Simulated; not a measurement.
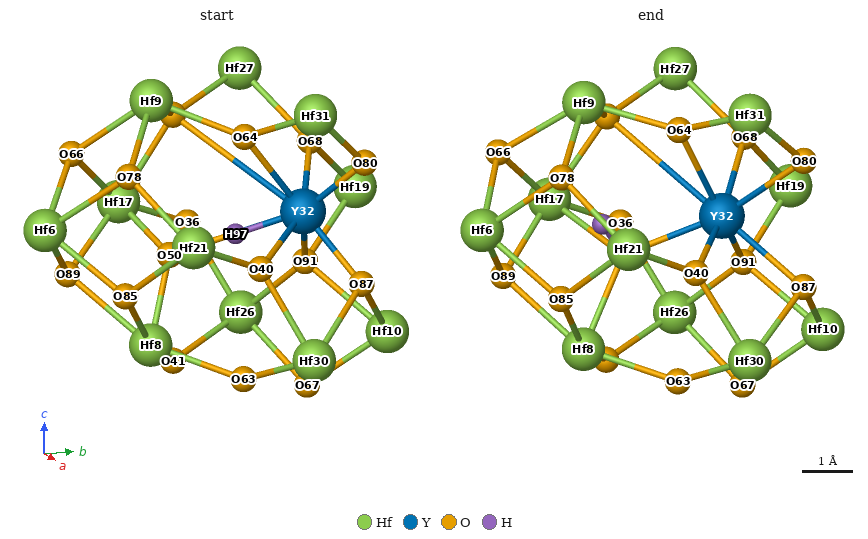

The structure of a defect cell of composition Hf31YO64H (cell charge −1) before (left) and after (right) a relaxation, at one scale.

A ball-and-stick model of the atoms within 4.2 Å of the atom that moves most (axes of the cell of the calculation (origin shifted)), seen slightly off an axis.

The calculation used an electronic-structure code, DFT, PBEsol, PAW, plane waves. Settings: plane-wave cutoff 420 eV; k-point mesh 1 × 1 × 1; mesh shifted by (0.25, 0.25, 0.25); collinear spin; atoms relaxed in a fixed cell; force threshold 0.03 eV/Å; at most 80 steps.

**Summarise the run.**

The energy falls by 8.229 eV per cell of the calculation in 15 geometry steps. Largest force component: 7.2 eV/Å at the start, 0.029 eV/Å at the end. The atom that moves furthest is the H atom (1.46 Å roughly along [0 −3 1]). By element the largest moves are H 1.46 Å, O 0.41 Å, Y 0.34 Å, Hf 0.09 Å. The cell doesn't change. Among the contacts that change: H–Y 1.478 → 2.445 Å, O–Y 2.931 → 2.203 Å, O–Y 1.846 → 2.249 Å, H–O 1.454 → 1.066 Å. New bonds form, among them: H–O (1.45 → 1.07 Å). Bonds break, among them: H–Y (1.48 → 2.45 Å). Among the angles between lasting bonds that change: Hf–O–Hf 127.0° → 108.3°, Hf–O–Y 136.9° → 120.3°, Hf–O–Y 113.6° → 128.5°. Cost: 23 s on 1 × NVIDIA GB200 with 8 threads of Arm Neoverse-V2, peak memory 2.3 GiB.

Limits of the set-up: the cell is charged, on a uniform background, and energies carry no finite-size correction.
